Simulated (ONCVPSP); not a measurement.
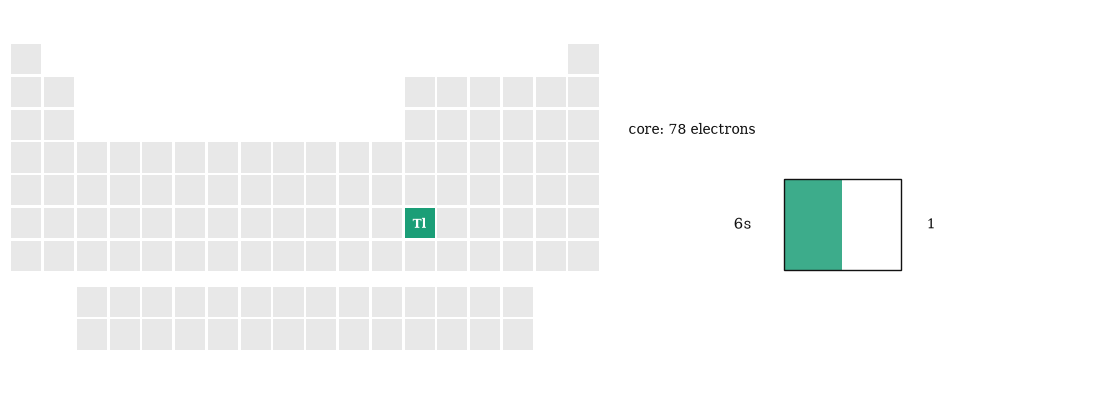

Figure 1. Left, the place of thallium in the periodic table; right, the valence shells of the reference configuration: a box for each of the 2l + 1 orbitals, shaded by the share of the shell that is filled, with the electron count at the right.

## Pseudopotential generation, with input and output: Tl

- system: thallium (Tl, Z = 81), core [Xe] 4f14 5d10, reference valence 6s1 (an ion of charge +2), valence charge 3.
- method: ONCV potential, PBEsol, scalar-relativistic, made with ONCVPSP 4.0.1

Input:
```
# ATOM AND REFERENCE CONFIGURATION
# atsym  z   nc   nv     iexc    psfile
  Tl 81.00   13    1  -116133      upf
#
#   n    l    f
    1    0    2.00
    2    0    2.00
    2    1    6.00
    3    0    2.00
    3    1    6.00
    3    2   10.00
    4    0    2.00
    4    1    6.00
    4    2   10.00
    4    3   14.00
    5    0    2.00
    5    1    6.00
    5    2   10.00
    6    0    1.00
#
# PSEUDOPOTENTIAL AND OPTIMIZATION
# lmax
    1
#
#   l,   rc,      ep,       ncon, nbas, qcut
    0    2.05    0.00    4    7    3.50
    1    2.15    0.18    4    8    4.30
#
# LOCAL POTENTIAL
# lloc, lpopt,  rc(5),   dvloc0
    4    5    1.30    4.00
#
# VANDERBILT-KLEINMAN-BYLANDER PROJECTORs
# l, nproj, debl
    0    2    1.10
    1    2    0.50
#
# MODEL CORE CHARGE
# icmod, fcfact, rcfact
    3    1.75    1.80
#
# LOG DERIVATIVE ANALYSIS
# epsh1, epsh2, depsh
   -2.00    5.00    0.02
#
# OUTPUT GRID
# rlmax, drl
    6.00    0.01
#
# TEST CONFIGURATIONS
# ncnf
    4
# nvcnf
#   n    l    f
    2
    6    0    2.00
    6    1    1.00
#
    1
    6    0    2.00
#
    2
    6    0    2.00
    6    1    0.50
#
    2
    6    0    1.00
    6    1    1.00
#
```

Run as:
```bash
oncvpsp.x < Tl.dat > Tl.out
```

The program's output (extracts):
```
ONCVPSP  (Optimized Norm-Conservinng Vanderbilt PSeudopotential)
scalar-relativistic version 4.0.1

#   n    l    f        energy (Ha)
    1    0    2.00    -3.1467390E+03
    2    0    2.00    -5.6081895E+02
    2    1    6.00    -4.8241520E+02
    3    0    2.00    -1.3435760E+02
    3    1    6.00    -1.1179858E+02
    3    2   10.00    -8.8441230E+01
    4    0    2.00    -3.0486331E+01
    4    1    6.00    -2.3092774E+01
    4    2   10.00    -1.4434504E+01
    4    3   14.00    -4.8512476E+00
    5    0    2.00    -5.4746141E+00
    5    1    6.00    -3.4556749E+00
    5    2   10.00    -1.2197981E+00
    6    0    1.00    -9.3435199E-01

Reference configufation results
  iterations    21
  all-electron total energy (Ha)   -2.02395139D+04

Begin loop to  construct optimized pseudo wave functions
and semi-local pseudopoentials for all angular momenta

   Wellstate for l =  0  n =  7
     eigenvalue =   0.1656
     asymptotic potential =   0.6656
     half-point radius =  3.3300

Calculating optimized projector #   1

 for l=   0

    Fraction of norm inside rc  0.422659
    Optimizing pswf for qcut=   3.50 a_B^-1,  ecut=   6.12 Ha
    Residual kinetic energy error=  1.07D-03 Ha
 ERROR pspot:  first pseudo wave function has node,          program will stop
 ERROR pspot: try changing psp parameters for this l
```

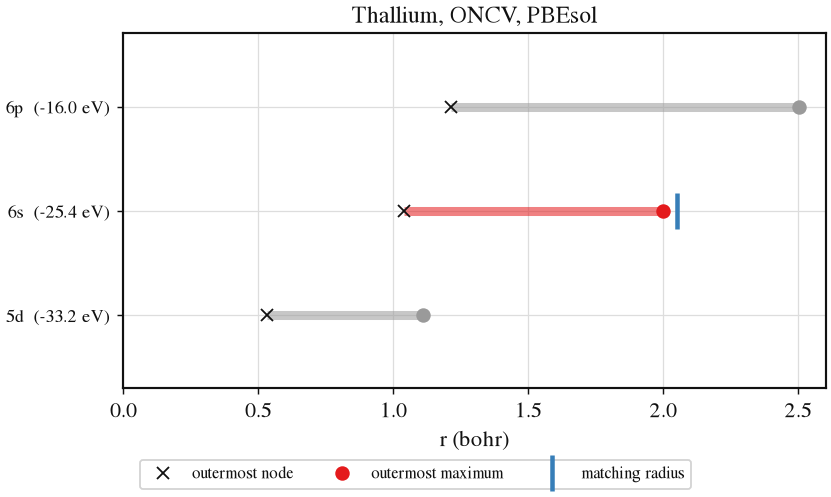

Figure 2. Outer shells of the all-electron reference atom: each bar runs from the outermost node (or the nucleus) to the outermost maximum of u(r); the tick is the radius chosen for the pseudo-wave. Shells without a tick have no pseudo-wave of their own. Levels, nodes and maxima are from ld1.x, scalar-relativistic.

- Radii against the shells: 6s: 2.05 bohr, outside the maximum.

Outcome:

- outcome: ended with an error
- hardware: 1 CPU thread, shared host

What went wrong:

The generator stopped with the message “ERROR pspot: first pseudo wave function has node, program will stop”. In words: the optimised pseudo-wave of the first projector has a node, so the radial equation cannot be inverted for a potential. It was at work on the s channel when it stopped.

The ONCVPSP run behind this lasted 0.3 s of wall time on one thread (processor not recorded).
